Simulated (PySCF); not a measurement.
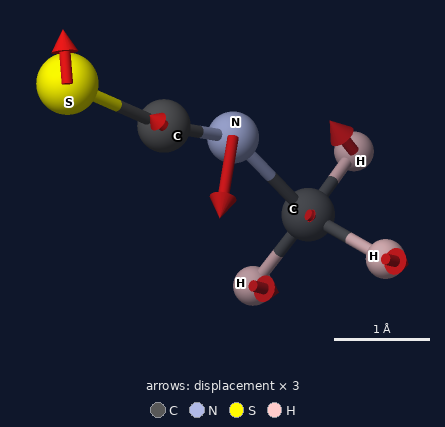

A relaxation of C₂H₃NS. The starting structure is drawn; red arrows show the displacements, magnified 3 times. The two geometries are superimposed by the best rigid fit.

Style: ball-and-stick. Shown from a free direction.

The start comes from GFN2-xTB. Its atoms were then displaced at random by about 0.01 Å.

The calculation used PySCF, PBE0-D3(BJ)/def2-SVP geometry optimisation, gas phase. 

Q: Which element moves most?

A: Nitrogen: up to 0.32 Å, against 0.19 Å for sulfur.

Q: What did the optimiser do to the structure, and how much energy did it gain?

A: The largest move after the best rigid fit is that of the N atom, 0.32 Å. Largest moves by element: N 0.32 Å, S 0.19 Å, H 0.16 Å, C 0.08 Å. Among the contacts that change: C–H 1.129 → 1.102 Å, C–S 1.610 → 1.587 Å, C–H 1.079 → 1.102 Å, C–N 1.385 → 1.399 Å. Bond angles that change, for instance: C–N–C 149.4° → 179.4°, N–C–S 169.6° → 179.9°, N–C–H 106.9° → 110.8°. After 10 geometry steps the energy has fallen by 3.23 kcal/mol. Cost: 16 s on 1 thread of Arm Neoverse V1, with other jobs on the host.
